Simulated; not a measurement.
# Bands of 1T-HgBr₂ bilayer along high-symmetry lines in an electric field

1T-HgBr₂ bilayer; a = 3.977 Å in the plane. Calculated with the LDA functional (a plane-wave cutoff of 420 eV and 18 × 18 × 1 k-points). The field stands at right angles to the layer. Each panel has its zero at its own valence-band top.

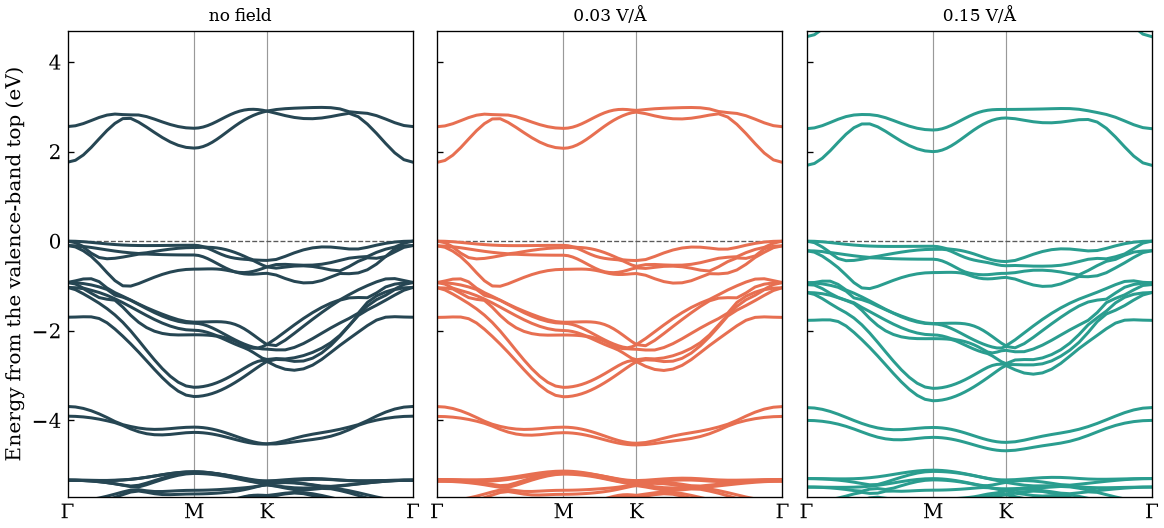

```
   field  gap on the path (eV)  smallest vertical gap (eV)  valence top  conduction bottom
no field                  1.76                        1.76            Γ                  Γ
0.03 V/Å                  1.76                        1.76            Γ                  Γ
0.15 V/Å                  1.69                        1.69            Γ                  Γ
```

The gap on this path is largest with no field, 1.76 eV, and smallest with 0.15 V/Å, 1.69 eV. Gaps from LDA tend to fall short of measured ones, often by a third or more. Spin–orbit coupling is left out.

Wall times of the underlying runs (LDA, HgBr2, 6 atoms, k-mesh 18×18×1, cutoff 420 eV), all on 4 threads of Arm Neoverse V2, shared host:

| run | runs | wall time |
| --- | --- | --- |
| SCF, bands and DOS | 1 | 30 s |
| SCF and bands | 2 | 23 s each |
